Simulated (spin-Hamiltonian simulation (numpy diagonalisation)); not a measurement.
# Two EPR spectra of a nitrogen-centred radical

Both are simulated powder spectra of a nitrogen-centred radical at 9.5 GHz, from spin Hamiltonians that differ in one respect. Spectrum 1 has spin S = 1/2; g = 2.0094, 2.0042 and 2.0022 along x, y and z; A⊥(¹⁴N) = 9.91 MHz and A∥(¹⁴N) = 99.9 MHz; two neighbouring B atoms with an isotropic coupling of 11.9 MHz and a dipolar one of 1.10 MHz to ¹¹B.

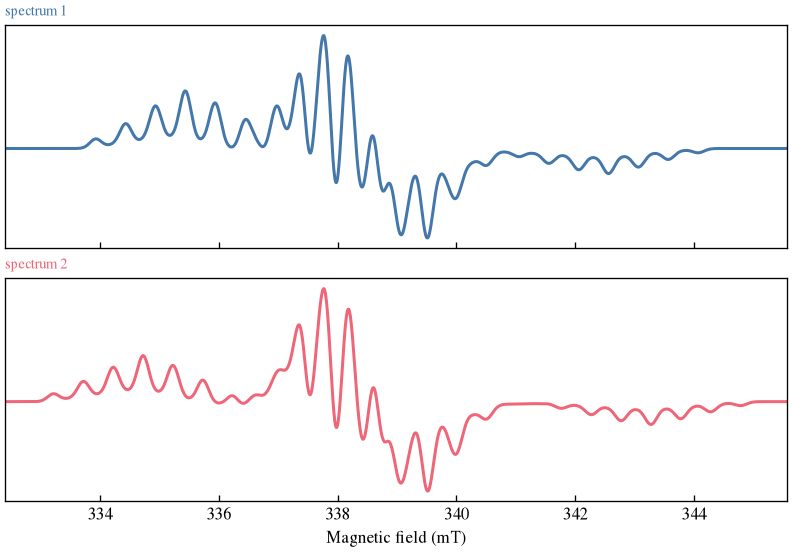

**Which parameter differs in spectrum 2?**

The hyperfine coupling to ¹⁴N was multiplied by 1.20: A⊥(¹⁴N) = 9.91 MHz and A∥(¹⁴N) = 99.9 MHz before, A⊥(¹⁴N) = 11.9 MHz and A∥(¹⁴N) = 120 MHz after. The splitting of the lines changes in the same proportion, while their centre stays near the field that g sets.
